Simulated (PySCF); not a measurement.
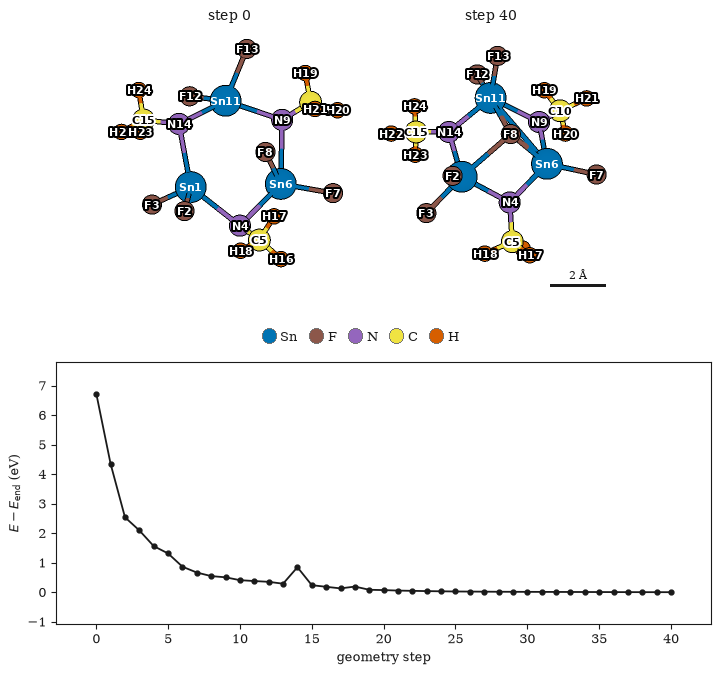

First and last geometry of a relaxation of C3H9F6N3Sn3, with the history of the run. The picture is a ball-and-stick view, seen at a tilt.

The start comes from GFN2-xTB. Its atoms were then displaced at random by about 0.03 Å.

Theory: PBE0-D3(BJ)/def2-SVP geometry optimisation, gas phase in PySCF. 

Q: What do the curves and the structures tell?

A: The relaxation stopped without meeting its thresholds, so the last structure isn't shown to be converged. Sn6 moves most after the best rigid fit: 1.71 Å. By element the largest moves are Sn 1.71 Å, H 1.68 Å, F 1.56 Å, N 1.19 Å, C 0.82 Å. Among the contacts that change: Sn1–F8 3.022 → 2.410 Å, Sn6–N9 2.502 → 1.986 Å, F8–Sn11 2.923 → 2.412 Å, N4–Sn6 2.472 → 1.985 Å. Bond angles that change, for instance: F7–Sn6–F8 93.9° → 123.9°, N9–Sn11–N14 139.6° → 116.3°, F2–Sn1–N4 91.7° → 113.4°. Over 40 geometry steps the energy falls by 6.730 eV. Cost: 29 min on 2 threads of Intel(R) Xeon(R) 6975P-C, on a shared host.
